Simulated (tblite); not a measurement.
# C4H11NOSi: the cost of one run

Computed with tblite 0.8.0 and PySCF 2.14.0, with density-fitted response routines of our own, on a single molecule in the gas phase. Atoms are numbered from 0 throughout.

### 1 The molecule as given

18 atoms, charge 0, multiplicity 1; geometry from: force field or distance geometry start.

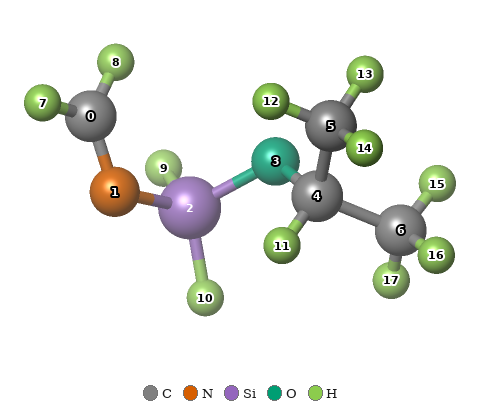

The starting geometry (carbon grey, nitrogen orange, silicon purple, oxygen teal, hydrogen green), atoms numbered; sticks join atoms by distance.

### 2 Geometry optimisation with GFN2-xTB

The job: settings as JSON, then the geometry in Å.

```
{"job": {"kind": "relax", "xc": "GFN2-xTB", "basis": "xTB"}, "charge": 0, "multiplicity": 1}
C      2.937800    -0.488500    -0.004200
N      2.178700    -0.020800     0.929800
Si     1.184300     1.317800     0.514800
O      0.082200     0.755000    -0.608400
C     -0.934800    -0.167000    -0.177200
C     -0.908000    -1.361200    -1.135800
C     -2.283600     0.544600    -0.265000
H      3.598400    -1.336300     0.213000
H      2.972800    -0.098000    -1.036700
H      2.016500     2.364900    -0.103800
H      0.465800     1.816400     1.710900
H     -0.781600    -0.534300     0.841200
H      0.064900    -1.859900    -1.075100
H     -1.038100    -1.043200    -2.175100
H     -1.683900    -2.079400    -0.879200
H     -2.471200     0.930800    -1.257000
H     -3.100600    -0.130600     0.013100
H     -2.308200     1.396200     0.416300
```

On the command line:

```bash
OMP_NUM_THREADS=1 python probes_run.py task.json out
```

This one command runs all jobs of the session in turn.

Q: Estimate the wall time and peak memory of this first job on 1 thread of Arm Neoverse N1, shared host.

About 1.8 s, with a peak of 0.18 GiB.
